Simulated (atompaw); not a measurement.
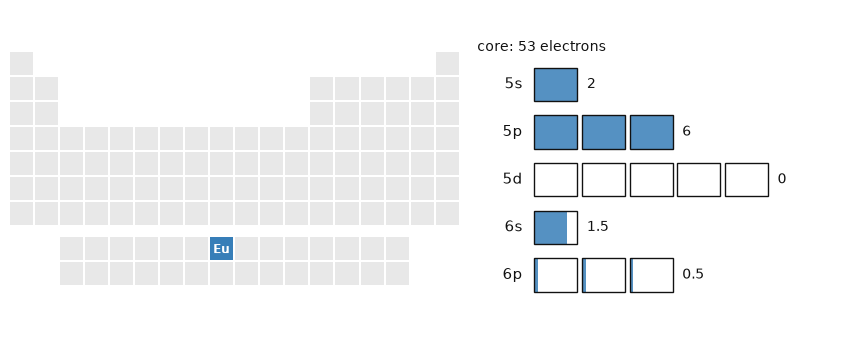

Fig. 1: Left, the place of europium in the periodic table; right, the valence shells of the reference configuration: a box for each of the 2l + 1 orbitals, shaded by the share of the shell that is filled, with the electron count at the right.

# Eu: pseudopotential generation

- system: europium (Eu, Z = 63), core [Kr] 4d10 4f7, reference valence 5s2 5p6 5d0 6s1.5 6p0.5, valence charge 10.
- method: PAW (atompaw) potential, PBE, scalar-relativistic, made with atompaw 4.2.0.5

### What the run reported

| quantity | value |
| --- | --- |
| outcome | ended with an error |
| hardware | 1 CPU thread, shared host |
| wall time | 31 s |

### Diagnosis

The generator stopped with the message “atompaw: The overlap operator has at least one negative eigenvalue!”. In words: the overlap operator built from these waves and projectors is not positive definite. The open f shell is frozen into the core, so the potential fits one valence alone and carries no f magnetism.

### Input
```
Eu 63
GGA-PBE scalarrelativistic loggrid 2001 logderivrange -5 5 251
6 6 5 4 0 0
6 0 1.5
6 1 0.5
5 2 0
4 3 7
0 0 0
c
c
c
c
v
v
c
c
c
v
v
c
c
v
c
2
2.45 2.05 2.05 1.75
n
n
y
2.2
n
custom rrkj gramschmidtortho sinc
bessel
2.45
2.45
2.45
2.45
2.45
2.20
```

The lines that ask for output files, and the closing END, are left off the end of the input.

Launched with:
```bash
atompaw < Eu.input > Eu.log
```

### The program's output
```
 Completed calculations for Eu (AE)

 Exchange-correlation type: GGA, Perdew-Burke-Ernzerhof

 Radial integration grid is logarithmic
 r0 =   1.0731559E-04 h =   6.7608823E-03   n =      2001 rmax =   8.0000000E+01

 Scalar relativistic calculation

 AEatom converged in  45 iterations
   nz     =  63.00
   delta  =       1.030511476749E-14

 All Electron Orbital energies:
  n  l      occupancy      energy
  1  0      2.0000000E+00 -3.5552866E+03
  2  0      2.0000000E+00 -5.8386068E+02
  3  0      2.0000000E+00 -1.2851871E+02
  4  0      2.0000000E+00 -2.5552957E+01
  5  0      2.0000000E+00 -3.3341481E+00
  6  0      1.5000000E+00 -2.9460686E-01
  2  1      6.0000000E+00 -5.2016837E+02
  3  1      6.0000000E+00 -1.0870058E+02
  4  1      6.0000000E+00 -1.9035294E+01
  5  1      6.0000000E+00 -1.7981769E+00
  6  1      5.0000000E-01 -1.1082742E-01
  3  2      1.0000000E+01 -8.2220692E+01
  4  2      1.0000000E+01 -9.9587733E+00
  5  2      0.0000000E+00 -1.5174598E-01
  4  3      7.0000000E+00 -2.4921795E-01

 Total energy
   Total                    :   -21688.03622059964982

 ---
 Completed calculations for Eu (SC)

 Exchange-correlation type: GGA, Perdew-Burke-Ernzerhof

 Radial integration grid is logarithmic
 r0 =   1.0731559E-04 h =   6.7608823E-03   n =      2001 rmax =   8.0000000E+01

 Scalar relativistic calculation

 SCatom converged in   4 iterations
   nz     =  63.00
   delta  =       5.927684260174E-15

 Valence Electron Orbital energies:
  n  l      occupancy      energy
   5  0      2.0000000E+00 -3.3341481E+00
   6  0      1.5000000E+00 -2.9460686E-01
   5  1      6.0000000E+00 -1.7981769E+00
   6  1      5.0000000E-01 -1.1082742E-01
   5  2      0.0000000E+00 -1.5174598E-01

 Total energy
   Total                    :   -21688.03622059069312
   Valence                  :     -532.69916271408670

 PAW parameters:
       lmax =            2
         rc =    2.4599228096074444
        irc =         1486
   rc_shape =    2.0633660367273396
    rc_vloc =    2.0633660367273396
    rc_core =    1.7542971812534305
   Vloc: truncated form - Vps(r)=A.sin(qr)/r for r<rc
   Projector type: RRKJ pseudization + Gram-Schmidt ortho.
   Sinc^2 compensation charge shape zeroed at   2.0634E+00

 Number of basis functions     6
 No.   n  nodes  l      Energy         Cp coeff         Occ
  1    5    4    0   -0.3334148E+01  0.1000000E+01  0.2000000E+01
  2    6    5    0   -0.2946069E+00 -0.3144019E-01  0.1500000E+01
  3    5    3    1   -0.1798177E+01  0.1000000E+01  0.6000000E+01
  4    6    4    1   -0.1108274E+00  0.8136456E+00  0.5000000E+00
  5    5    2    2   -0.1517460E+00  0.1000000E+01  0.0000000E+00
  6  999    3    2    0.2200000E+01  0.1812976E+00  0.0000000E+00

 Eigenvalues of overlap operator (in the basis of projectors):
    1       -3.55196870E+00
    2        3.35238697E-01
    3        3.70128335E-01
    4        1.72421865E+00
    5        5.46629260E+00
    6        3.31521771E+01

The overlap operator has at least one negative eigenvalue!
It might be not positive definite...
Program is stopping.
This probably means that your projectors are too similar
or that your PAW basis is incomplete.
Advice: try to change your input parameters (f.i. : reference energies).
```

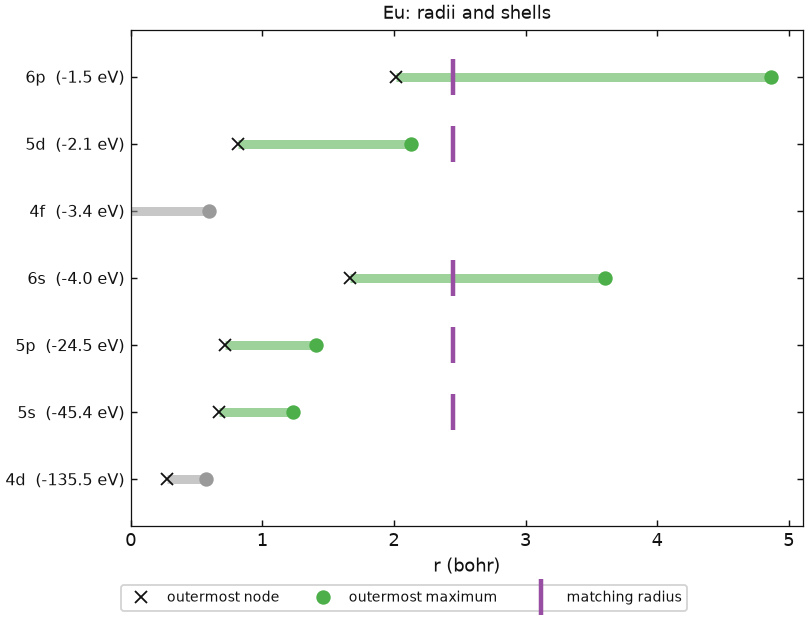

Fig. 2: Outer shells of the all-electron reference atom: each bar runs from the outermost node (or the nucleus) to the outermost maximum of u(r); the tick is the radius chosen for the pseudo-wave. Shells without a tick have no pseudo-wave of their own. Levels, nodes and maxima are from ld1.x, scalar-relativistic.

- Radii against the shells: 5s: 2.45 bohr, outside the maximum; 5p: 2.45 bohr, outside the maximum; 6s: 2.45 bohr, between node and maximum; 5d: 2.45 bohr, outside the maximum; 6p: 2.45 bohr, between node and maximum.
